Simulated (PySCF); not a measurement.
# C6H8O3: magnetic properties

What do calculations give for the magnetic properties of C6H8O3 (`CC(=O)OC[C@@H]1C=CO1`)?

Programs: PySCF 2.14.0, with routines of our own; each step states its level. All values are computed. Atoms count from 0.

## (1) The starting structure

17 atoms, charge 0, multiplicity 1; geometry from: GFN2-xTB.

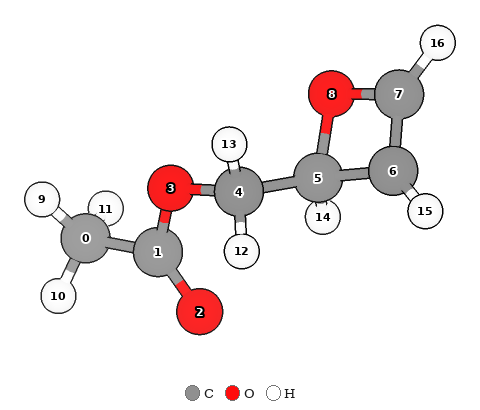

The starting geometry (carbon grey, oxygen red, hydrogen white).

## (2) Magnetic properties: GIAO B97-2/pcSseg-1

Job settings and geometry (Å):

```
{"job": {"kind": "mag", "xc": "B97-2", "basis": "pcSseg-1", "isotopologues": 0}, "charge": 0, "multiplicity": 1}
C      3.124018     0.295622     0.383537
C      1.796200    -0.160928    -0.153672
O      1.566377    -1.244048    -0.622829
O      0.875958     0.807518    -0.038841
C     -0.441942     0.500063    -0.470349
C     -1.186823    -0.388915     0.512022
C     -2.643331    -0.643431     0.221697
C     -2.917344     0.010925     1.351243
O     -1.621906     0.304650     1.711331
H      3.230734     1.368230     0.257136
H      3.926543    -0.237717    -0.116975
H      3.161862     0.065000     1.446708
H     -0.400884    -0.017851    -1.435696
H     -0.951159     1.460082    -0.568885
H     -0.590326    -1.264740     0.773497
H     -3.173949    -1.142285    -0.557408
H     -3.761025     0.299854     1.947036
```

Level: GIAO B97-2/pcSseg-1 magnetisability, rotational g tensor and spin-rotation constants, non-relativistic, gas phase.

Launch:

```console
$ OMP_NUM_THREADS=1 python excited_run.py task.json out
```

One launch serves the whole session: the jobs run in the order shown.

Standard output:

```text
coarse grid: 14736 points
cycle   1  E = -458.5697020744  dE =  1.638e+00  |g| = 1.043e+00  |ddm| = 3.698e+00
cycle   2  E = -458.1538023498  dE =  4.159e-01  |g| = 1.819e+00  |ddm| = 1.883e+00
cycle   3  E = -458.7550507246  dE = -6.012e-01  |g| = 2.946e-01  |ddm| = 1.357e+00
cycle   4  E = -458.7707287120  dE = -1.568e-02  |g| = 1.035e-01  |ddm| = 2.547e-01
cycle   5  E = -458.7724285091  dE = -1.700e-03  |g| = 2.998e-02  |ddm| = 6.930e-02
cycle   6  E = -458.7726025470  dE = -1.740e-04  |g| = 1.003e-02  |ddm| = 2.520e-02
cycle   7  E = -458.7726199346  dE = -1.739e-05  |g| = 4.193e-03  |ddm| = 9.596e-03
cycle   8  E = -458.7726238653  dE = -3.931e-06  |g| = 7.197e-04  |ddm| = 3.471e-03
final grid: 143848 points
cycle   9  E = -458.8561100001  dE = -7.627e-05  |g| = 7.425e-03  |ddm| = 3.382e-02
cycle  10  E = -458.8560956351  dE =  1.437e-05  |g| = 1.170e-02  |ddm| = 1.078e-02
cycle  11  E = -458.8561187618  dE = -2.313e-05  |g| = 1.162e-03  |ddm| = 7.195e-03
cycle  12  E = -458.8561190032  dE = -2.413e-07  |g| = 5.262e-04  |ddm| = 1.235e-03
cycle  13  E = -458.8561190624  dE = -5.924e-08  |g| = 1.292e-04  |ddm| = 4.353e-04
cycle  14  E = -458.8561190659  dE = -3.518e-09  |g| = 3.524e-05  |ddm| = 1.104e-04
cycle  15  E = -458.8561190662  dE = -2.376e-10  |g| = 1.521e-05  |ddm| = 3.638e-05
converged SCF energy = -458.8561190662

Magnetisability tensor (1e-30 J/T^2)
    -1152.34      -43.44       12.92
      -43.44    -1065.55       61.06
       12.92       61.06    -1192.80
isotropic -1136.90   principal values   -1228.76  -1151.63  -1030.30
isotropic susceptibility -68.465 1e-6 cm^3/mol

Inertial axes            a          b          c
rot. const./GHz      4.5681     0.8771     0.8247
chi total           -69.904    -64.895    -70.598
chi diamagnetic    -369.274  -1449.766  -1534.861
chi paramagnetic    299.371   1384.871   1464.263
quadrupole/D A       10.647     -8.022     -2.624
g nuclear            0.5868     0.5625     0.5605
g electronic        -0.6425    -0.5707    -0.5673
g total             -0.0557    -0.0082    -0.0068

Spin-rotation constants (kHz, H = +C I.J)
atom  isotope        aa         bb         cc
  9     1H       -0.485     -0.046     -0.024
 10     1H       -0.010     -0.068     -0.093
 11     1H       -0.474     -0.060     -0.012
 12     1H       -0.403      0.036     -0.075
 13     1H       -0.342     -0.070     -0.000
 14     1H       -0.215     -0.087      0.019
 15     1H       -0.338      0.052     -0.095
 16     1H        0.304     -0.056     -0.092
  0    13C*       0.594      0.131      0.139
  1    13C*       2.207      0.279      0.276
  2    17O*      -1.940     -0.478     -0.205
  3    17O*      -0.987     -0.264     -0.120
  4    13C*       0.894      0.215      0.184
  5    13C*       1.295      0.175      0.217
  6    13C*       1.677      0.284      0.136
  7    13C*       2.226      0.313      0.196
  8    17O*      -1.240     -0.218     -0.084
* in the singly substituted isotopologue
```

Run time: 66 s. Hardware: 1 thread of Arm Neoverse N1, shared host; peak memory 0.94 GiB.

From this job:

| quantity | value |
| --- | --- |
| magnetisability | -1137·10⁻³⁰ J/T² |
| molar susceptibility | -68.5·10⁻⁶ cm³/mol |
| rotational g (a, b, c) | -0.0557, -0.0082, -0.0068 |

The fields below are evaluated on a grid from the run's orbitals.

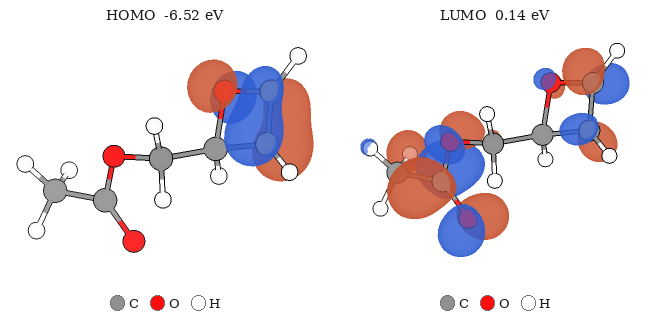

B97-2/pcSseg-1 orbitals near the gap, drawn at the value that encloses 70 % of each; the two colours are the two signs.

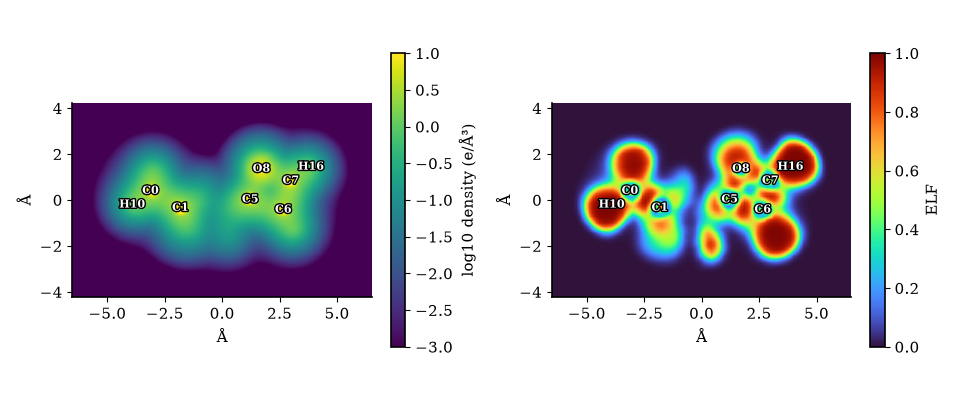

Density (left) and ELF (right) in a plane through or near 8 of the atoms.

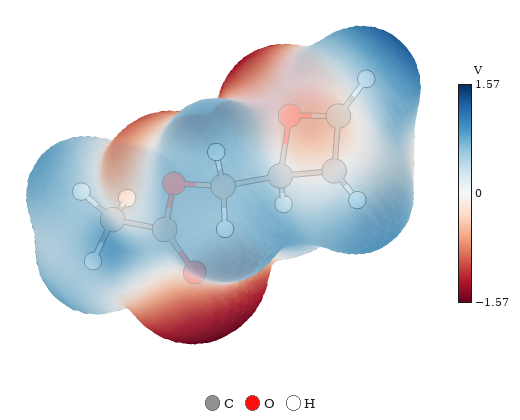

Electrostatic potential on the surface of density 0.002 e/bohr³; red is low, blue high. It runs from -1.57 V near O2 to 1.13 V near H16.

## (3) Magnetic properties: GIAO LDA/cc-pVDZ

The job, as its differences from that of step 2:

```diff
@@ -1,2 +1,2 @@
-{"job": {"kind": "mag", "xc": "B97-2", "basis": "pcSseg-1", "isotopologues": 0}, "charge": 0, "multiplicity": 1}
+{"job": {"kind": "mag", "xc": "LDA", "basis": "cc-pVDZ"}, "charge": 0, "multiplicity": 1}
 C      3.124018     0.295622     0.383537
```

With the program's defaults for keys left out, this is: GIAO LDA/cc-pVDZ magnetisability, rotational g tensor and spin-rotation constants, non-relativistic, gas phase.

Standard output:

```text
coarse grid: 14736 points
cycle   1  E = -455.0840086998  dE =  1.493e+00  |g| = 1.105e+00  |ddm| = 8.158e+00
cycle   2  E = -454.0968324197  dE =  9.872e-01  |g| = 2.449e+00  |ddm| = 4.524e+00
cycle   3  E = -455.2524659760  dE = -1.156e+00  |g| = 5.931e-01  |ddm| = 3.312e+00
cycle   4  E = -455.3242515672  dE = -7.179e-02  |g| = 1.712e-01  |ddm| = 8.635e-01
cycle   5  E = -455.3285852081  dE = -4.334e-03  |g| = 8.058e-02  |ddm| = 2.957e-01
cycle   6  E = -455.3300110696  dE = -1.426e-03  |g| = 1.795e-02  |ddm| = 1.303e-01
cycle   7  E = -455.3300564403  dE = -4.537e-05  |g| = 1.082e-02  |ddm| = 3.332e-02
cycle   8  E = -455.3300791176  dE = -2.268e-05  |g| = 3.310e-03  |ddm| = 1.533e-02
cycle   9  E = -455.3300815634  dE = -2.446e-06  |g| = 9.396e-04  |ddm| = 5.236e-03
final grid: 143848 points
cycle  10  E = -455.3376350191  dE = -3.821e-05  |g| = 5.826e-03  |ddm| = 5.292e-02
cycle  11  E = -455.3376163148  dE =  1.870e-05  |g| = 1.049e-02  |ddm| = 2.549e-02
cycle  12  E = -455.3376405437  dE = -2.423e-05  |g| = 3.525e-03  |ddm| = 1.744e-02
cycle  13  E = -455.3376435921  dE = -3.048e-06  |g| = 5.063e-04  |ddm| = 4.969e-03
cycle  14  E = -455.3376436347  dE = -4.267e-08  |g| = 2.175e-04  |ddm| = 8.628e-04
cycle  15  E = -455.3376436442  dE = -9.506e-09  |g| = 7.196e-05  |ddm| = 3.359e-04
cycle  16  E = -455.3376436452  dE = -1.008e-09  |g| = 2.376e-05  |ddm| = 1.071e-04
cycle  17  E = -455.3376436453  dE = -1.011e-10  |g| = 7.659e-06  |ddm| = 3.379e-05
converged SCF energy = -455.3376436453

Magnetisability tensor (1e-30 J/T^2)
    -1132.96      -45.16       14.88
      -45.16    -1054.75       67.88
       14.88       67.88    -1188.36
isotropic -1125.36   principal values   -1227.79  -1133.35  -1014.93
isotropic susceptibility -67.771 1e-6 cm^3/mol

Inertial axes            a          b          c
rot. const./GHz      4.5681     0.8771     0.8247
chi total           -68.835    -64.018    -70.459
chi diamagnetic    -367.783  -1449.857  -1534.423
chi paramagnetic    298.948   1385.840   1463.964
quadrupole/D A        9.154     -6.827     -2.328
g nuclear            0.5868     0.5625     0.5605
g electronic        -0.6416    -0.5711    -0.5672
g total             -0.0548    -0.0086    -0.0066

Spin-rotation constants (kHz, H = +C I.J)
atom  isotope        aa         bb         cc
  9     1H       -0.494     -0.047     -0.024
 10     1H       -0.016     -0.069     -0.095
 11     1H       -0.487     -0.061     -0.012
 12     1H       -0.403      0.040     -0.074
 13     1H       -0.341     -0.069     -0.001
 14     1H       -0.206     -0.086      0.020
 15     1H       -0.344      0.055     -0.095
 16     1H        0.311     -0.056     -0.092
  0    13C*       0.497      0.112      0.124
  1    13C*       2.022      0.260      0.254
  2    17O*      -1.784     -0.462     -0.191
  3    17O*      -0.974     -0.252     -0.116
  4    13C*       0.812      0.202      0.169
  5    13C*       1.236      0.164      0.207
  6    13C*       1.540      0.271      0.121
  7    13C*       2.043      0.293      0.179
  8    17O*      -1.263     -0.220     -0.078
* in the singly substituted isotopologue
```

Run time: 49 s. Hardware: 1 thread of Arm Neoverse N1, shared host; peak memory 0.66 GiB.

In short:

| quantity | value |
| --- | --- |
| magnetisability | -1125·10⁻³⁰ J/T² |
| molar susceptibility | -67.8·10⁻⁶ cm³/mol |
| rotational g (a, b, c) | -0.0548, -0.0086, -0.0066 |

## (4) Magnetic properties: GIAO KT3/ANO-RCC-VDZP

The job, as its differences from that of step 3:

```diff
@@ -1,2 +1,2 @@
-{"job": {"kind": "mag", "xc": "LDA", "basis": "cc-pVDZ"}, "charge": 0, "multiplicity": 1}
+{"job": {"kind": "mag", "xc": "KT3", "basis": "ANO-RCC-VDZP", "scf": {"diis": false, "level_shift": 0.9, "max_cycle": 84}}, "charge": 0, "multiplicity": 1}
 C      3.124018     0.295622     0.383537
```

Level: GIAO KT3/ANO-RCC-VDZP magnetisability, rotational g tensor and spin-rotation constants, non-relativistic, gas phase.

Standard output:

```text
final grid: 143848 points
cycle   1  E = -465.4901707267  dE =  1.742e+00  |g| = 1.448e+00  |ddm| = 5.856e+00
cycle   2  E = -465.9079840366  dE = -4.178e-01  |g| = 6.878e-01  |ddm| = 1.453e+00
cycle   3  E = -465.9774328099  dE = -6.945e-02  |g| = 2.811e-01  |ddm| = 6.898e-01
cycle   4  E = -465.9925800308  dE = -1.515e-02  |g| = 1.461e-01  |ddm| = 3.486e-01
cycle   5  E = -465.9963740904  dE = -3.794e-03  |g| = 6.422e-02  |ddm| = 1.548e-01
cycle   6  E = -465.9974589563  dE = -1.085e-03  |g| = 3.664e-02  |ddm| = 9.195e-02
cycle   7  E = -465.9978160217  dE = -3.571e-04  |g| = 1.788e-02  |ddm| = 4.679e-02
cycle   8  E = -465.9979505998  dE = -1.346e-04  |g| = 1.152e-02  |ddm| = 3.065e-02
cycle   9  E = -465.9980069879  dE = -5.639e-05  |g| = 6.611e-03  |ddm| = 1.873e-02
cycle  10  E = -465.9980325660  dE = -2.558e-05  |g| = 4.625e-03  |ddm| = 1.302e-02
cycle  11  E = -465.9980448204  dE = -1.225e-05  |g| = 3.026e-03  |ddm| = 8.903e-03
cycle  12  E = -465.9980509299  dE = -6.110e-06  |g| = 2.187e-03  |ddm| = 6.377e-03
cycle  13  E = -465.9980540673  dE = -3.137e-06  |g| = 1.535e-03  |ddm| = 4.584e-03
cycle  14  E = -465.9980557167  dE = -1.649e-06  |g| = 1.127e-03  |ddm| = 3.349e-03
cycle  15  E = -465.9980566009  dE = -8.842e-07  |g| = 8.196e-04  |ddm| = 2.468e-03
cycle  16  E = -465.9980570827  dE = -4.818e-07  |g| = 6.086e-04  |ddm| = 1.832e-03
cycle  17  E = -465.9980573491  dE = -2.664e-07  |g| = 4.520e-04  |ddm| = 1.372e-03
cycle  18  E = -465.9980574982  dE = -1.491e-07  |g| = 3.393e-04  |ddm| = 1.032e-03
cycle  19  E = -465.9980575826  dE = -8.442e-08  |g| = 2.554e-04  |ddm| = 7.816e-04
cycle  20  E = -465.9980576309  dE = -4.828e-08  |g| = 1.935e-04  |ddm| = 5.946e-04
cycle  21  E = -465.9980576588  dE = -2.786e-08  |g| = 1.471e-04  |ddm| = 4.547e-04
cycle  22  E = -465.9980576750  dE = -1.621e-08  |g| = 1.123e-04  |ddm| = 3.490e-04
cycle  23  E = -465.9980576845  dE = -9.497e-09  |g| = 8.609e-05  |ddm| = 2.690e-04
cycle  24  E = -465.9980576901  dE = -5.607e-09  |g| = 6.619e-05  |ddm| = 2.080e-04
cycle  25  E = -465.9980576934  dE = -3.327e-09  |g| = 5.104e-05  |ddm| = 1.613e-04
cycle  26  E = -465.9980576954  dE = -1.985e-09  |g| = 3.947e-05  |ddm| = 1.255e-04
cycle  27  E = -465.9980576966  dE = -1.193e-09  |g| = 3.060e-05  |ddm| = 9.785e-05
cycle  28  E = -465.9980576973  dE = -7.185e-10  |g| = 2.378e-05  |ddm| = 7.647e-05
level shift removed, Fock matrix diagonalised once more
converged SCF energy = -465.9980576973

Magnetisability tensor (1e-30 J/T^2)
    -1119.12      -47.35        6.95
      -47.35    -1033.13       57.72
        6.95       57.72    -1154.45
isotropic -1102.23   principal values   -1187.38  -1123.53   -995.79
isotropic susceptibility -66.378 1e-6 cm^3/mol

Inertial axes            a          b          c
rot. const./GHz      4.5681     0.8771     0.8247
chi total           -67.736    -63.089    -68.309
chi diamagnetic    -368.043  -1448.919  -1533.889
chi paramagnetic    300.307   1385.830   1465.580
quadrupole/D A       10.282     -7.734     -2.547
g nuclear            0.5868     0.5625     0.5605
g electronic        -0.6445    -0.5711    -0.5678
g total             -0.0577    -0.0086    -0.0073

Spin-rotation constants (kHz, H = +C I.J)
atom  isotope        aa         bb         cc
  9     1H       -0.482     -0.045     -0.023
 10     1H        0.002     -0.068     -0.092
 11     1H       -0.481     -0.059     -0.010
 12     1H       -0.397      0.041     -0.072
 13     1H       -0.332     -0.069      0.001
 14     1H       -0.200     -0.083      0.021
 15     1H       -0.319      0.055     -0.092
 16     1H        0.321     -0.051     -0.089
  0    13C*       0.578      0.124      0.134
  1    13C*       2.061      0.265      0.263
  2    17O*      -1.759     -0.440     -0.188
  3    17O*      -0.982     -0.261     -0.129
  4    13C*       0.883      0.214      0.181
  5    13C*       1.284      0.173      0.219
  6    13C*       1.503      0.267      0.133
  7    13C*       2.030      0.295      0.194
  8    17O*      -1.177     -0.209     -0.092
* in the singly substituted isotopologue
```

It took 6.1 min on 1 thread of Arm Neoverse N1, shared host; peak memory 0.7 GiB.

Despite no DIIS and a large level shift, the SCF converged in 28 cycles.

In short:

| quantity | value |
| --- | --- |
| magnetisability | -1102·10⁻³⁰ J/T² |
| molar susceptibility | -66.4·10⁻⁶ cm³/mol |
| rotational g (a, b, c) | -0.0577, -0.0086, -0.0073 |

## (5) Magnetic properties side by side

| level | ξ (10⁻³⁰ J/T²) | g(a) | g(b) | gap (eV) | functions | time |
| --- | --- | --- | --- | --- | --- | --- |
| GIAO B97-2/pcSseg-1 | -1137 | -0.0557 | -0.0082 | 6.66 | 193 | 66 s |
| GIAO LDA/cc-pVDZ | -1125 | -0.0548 | -0.0086 | 4.56 | 166 | 49 s |
| GIAO KT3/ANO-RCC-VDZP | -1102 | -0.0577 | -0.0086 | 4.64 | 166 | 6.1 min |

## (6) Summary of results

| quantity | value |
| --- | --- |
| magnetisability (step 2, GIAO B97-2/pcSseg-1) | -1137·10⁻³⁰ J/T² |
| molar susceptibility (step 2, GIAO B97-2/pcSseg-1) | -68.5·10⁻⁶ cm³/mol |
| rotational g (a, b, c) (step 2, GIAO B97-2/pcSseg-1) | -0.0557, -0.0082, -0.0068 |
| surface potential, least and greatest | -1.57 V and 1.13 V |
| magnetisability over the levels | -1137 to -1102·10⁻³⁰ J/T² |

In words: The magnetisability spreads by 3.1 % over 3 levels, from GIAO B97-2/pcSseg-1 (66 s) to GIAO KT3/ANO-RCC-VDZP (6.1 min); the runs took 49 s to 6.1 min. Vibrational averaging and real surroundings are missing from these values.
